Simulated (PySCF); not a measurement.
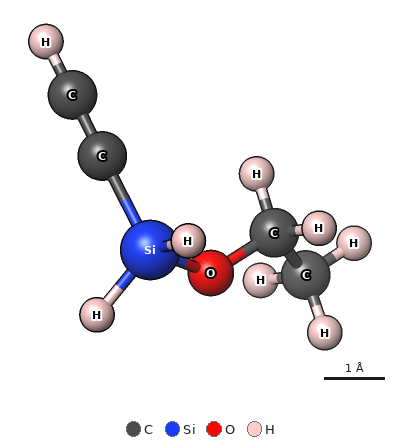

Figure 1. The structure as given in the input (ball-and-stick view, seen at a tilt). Bond lengths as drawn: C–C 1.17 to 1.48 Å, C–H 1.02 to 1.06 Å, C–O 1.36 Å, C–Si 1.80 Å, H–Si 1.41 to 1.43 Å and O–Si 1.57 Å.

Spin–spin coupling calculation of C4H8OSi

- system: C4H8OSi, SMILES C#C[SiH2]OCC
- method: HCTH407/SBKJC-VDZ indirect spin-spin coupling, non-relativistic, gas phase (PySCF 2.14.0)

Some settings of this run were made unusual or wrong on purpose. The geometry comes from this level: GFN2-xTB, altered.

The input:
```
{"job": {"kind": "j", "xc": "HCTH407", "basis": "SBKJC-VDZ", "scf": {"max_cycle": 56}}, "charge": 0, "multiplicity": 1}
C      3.110885    -0.478114     0.622630
C      2.347026     0.025458    -0.100703
Si     1.131650     0.792377    -1.189081
O     -0.336832     0.443704    -0.754538
C     -0.971466     0.624645     0.429415
C     -2.290104    -0.036266     0.386694
H      3.787066    -0.918066     1.248689
H      1.133421     0.218126    -2.478203
H      1.387894     2.193555    -1.133654
H     -1.087790     1.667314     0.612529
H     -0.381097     0.217301     1.216074
H     -2.167559    -1.062920     0.180386
H     -2.780933     0.074885     1.312782
H     -2.882822     0.389166    -0.374522
```

The first line tells a small driver script what to run in PySCF; the rest is the geometry in Å.

Run as:
```bash
OMP_NUM_THREADS=1 python <driver script> task.json out
```

Output:
```
final grid: 110944 points
cycle   1  E = -46.5049399452  dE = -1.976e+00  |g| = 2.026e+00  |ddm| = 8.541e+00
cycle   2  E = -45.5988948902  dE =  9.060e-01  |g| = 2.546e+00  |ddm| = 8.498e+00
cycle   3  E = -47.4044646452  dE = -1.806e+00  |g| = 3.638e-01  |ddm| = 5.080e+00
cycle   4  E = -47.3391985235  dE =  6.527e-02  |g| = 5.908e-01  |ddm| = 1.889e+00
cycle   5  E = -47.4396984172  dE = -1.005e-01  |g| = 7.808e-02  |ddm| = 1.182e+00
cycle   6  E = -47.4415974874  dE = -1.899e-03  |g| = 1.771e-02  |ddm| = 1.762e-01
cycle   7  E = -47.4416733409  dE = -7.585e-05  |g| = 4.077e-03  |ddm| = 3.358e-02
cycle   8  E = -47.4416780076  dE = -4.667e-06  |g| = 1.191e-03  |ddm| = 1.243e-02
cycle   9  E = -47.4416783944  dE = -3.867e-07  |g| = 2.307e-04  |ddm| = 2.893e-03
cycle  10  E = -47.4416784116  dE = -1.722e-08  |g| = 3.171e-05  |ddm| = 6.495e-04
cycle  11  E = -47.4416784120  dE = -3.803e-10  |g| = 1.068e-05  |ddm| = 1.147e-04
converged SCF energy = -47.4416784120

Indirect spin-spin couplings (Hz)
  i      j    bonds     total        FC       PSO       DSO        SD
  0 C    1 C    1      1.750     0.001     1.691     0.057         -
  0 C    2 Si   2     -0.116     0.000    -0.153     0.034     0.003
  0 C    3 O    3      0.151     0.000     0.139     0.012         -
  0 C    6 H    1     -0.369     0.024    -0.942     0.548         -
  0 C    7 H    3     -0.006    -0.003     0.147    -0.150         -
  0 C    8 H    3      0.002    -0.003     0.152    -0.148         -
  1 C    2 Si   1     -0.120    -0.000     0.045    -0.101    -0.064
  1 C    3 O    2      0.046    -0.000     0.068    -0.022         -
  1 C    4 C    3      0.022     0.000     0.008     0.014         -
  1 C    6 H    2      2.025     0.014     2.660    -0.649         -
  1 C    7 H    2      0.186     0.003     0.096     0.087         -
  1 C    8 H    2      0.187     0.004     0.077     0.106         -
  1 C   10 H    4      0.229     0.000     0.023     0.205         -
  2 Si   3 O    1      0.078    -0.000     0.051     0.058    -0.031
  2 Si   4 C    2      0.045    -0.000     0.018     0.033    -0.006
  2 Si   5 C    3      0.021    -0.000    -0.018     0.044    -0.004
  2 Si   6 H    3      0.070     0.000    -0.061     0.162    -0.032
  2 Si   7 H    1     -0.266    -0.001     0.147    -0.344    -0.069
  2 Si   8 H    1     -0.262    -0.000     0.149    -0.339    -0.072
  2 Si   9 H    3      0.082    -0.000    -0.003     0.091    -0.006
  2 Si  10 H    3      0.063    -0.000     0.018     0.054    -0.009
  3 O    4 C    1     -0.658    -0.000    -0.504    -0.155         -
  3 O    5 C    2      0.069    -0.000     0.079    -0.010         -
  3 O    7 H    2     -0.142     0.002    -0.103    -0.040         -
  3 O    8 H    2     -0.068     0.003    -0.039    -0.032         -
  3 O    9 H    2     -0.498    -0.000    -0.523     0.025         -
  3 O   10 H    2     -0.497    -0.000    -0.516     0.020         -
  3 O   11 H    3     -0.149     0.000    -0.145    -0.005         -
  3 O   12 H    3      0.118     0.000    -0.042     0.159         -
  3 O   13 H    3     -0.164     0.000    -0.167     0.003         -
  4 C    5 C    1     -0.415     0.000    -0.606     0.191         -
  4 C    7 H    3     -0.229    -0.000     0.002    -0.230         -
  4 C    8 H    3     -0.061    -0.000    -0.014    -0.047         -
  4 C    9 H    1      0.927    -0.010     0.038     0.899         -
  4 C   10 H    1      0.918    -0.010     0.026     0.902         -
  4 C   11 H    2     -0.023     0.002     0.021    -0.045         -
  4 C   12 H    2      0.085     0.002     0.145    -0.061         -
  4 C   13 H    2     -0.036     0.001     0.013    -0.050         -
  5 C    9 H    2     -0.101     0.002    -0.005    -0.098         -
  5 C   10 H    2     -0.103     0.001    -0.014    -0.091         -
  5 C   11 H    1      1.308    -0.016     0.620     0.704         -
  5 C   12 H    1      1.390    -0.008     0.707     0.691         -
  5 C   13 H    1      1.309    -0.016     0.624     0.701         -
  6 H    7 H    4     -1.820    -1.330     0.167    -0.656         -
  6 H    8 H    4     -1.559    -1.061     0.163    -0.661         -
  6 H    9 H    6     -0.349     0.009     0.129    -0.487         -
  6 H   10 H    6     -0.162    -0.033    -0.108    -0.021         -
  6 H   11 H    7     -0.201    -0.001     0.045    -0.245         -
  6 H   12 H    7     -0.271    -0.034     0.104    -0.341         -
  6 H   13 H    7     -0.358    -0.021     0.168    -0.506         -
  7 H    8 H    2      1.186     1.284     0.123    -0.221         -
  7 H    9 H    4     -1.108    -0.546     0.256    -0.818         -
  7 H   10 H    4     -1.042    -0.507     0.230    -0.764         -
  7 H   11 H    5     -0.227     0.004     0.046    -0.277         -
  7 H   12 H    5     -0.524    -0.064     0.272    -0.732         -
  7 H   13 H    5     -0.269     0.002     0.076    -0.347         -
  8 H    9 H    4      0.970     0.852    -0.201     0.319         -
  8 H   11 H    5     -0.335     0.086     0.257    -0.678         -
  8 H   12 H    5     -0.437    -0.074     0.241    -0.603         -
  8 H   13 H    5     -0.279     0.001     0.134    -0.415         -
  9 H   10 H    2     -9.156    -8.466     0.658    -1.349         -
  9 H   11 H    3      7.550     8.713     0.730    -1.893         -
  9 H   12 H    3      1.134     1.482     0.143    -0.491         -
  9 H   13 H    3      3.593     3.941     0.095    -0.444         -
 10 H   11 H    3      3.145     3.506     0.099    -0.459         -
 10 H   12 H    3      1.494     1.803     0.094    -0.403         -
 10 H   13 H    3      7.677     8.833     0.718    -1.874         -
 11 H   12 H    2    -11.553   -10.565     0.878    -1.867         -
 11 H   13 H    2    -11.020   -10.089     0.829    -1.760         -
 12 H   13 H    2    -11.451   -10.463     0.892    -1.880         -
```

What the run reported:

```tsv
quantity	value
outcome	converged
total energy	−47.441678 hartree
HOMO	−6.53 eV
LUMO	−1.06 eV
dipole moment	1.47 D
hardware	1 CPU thread, shared host
wall time	12 s
peak memory	0.39 GiB
```

Some settings of this run were drawn to be unusual or wrong. It converged; results that depend on the unusual settings are not reference values.

Hardware used: one thread of Arm Neoverse N1. The machine was shared with other jobs.
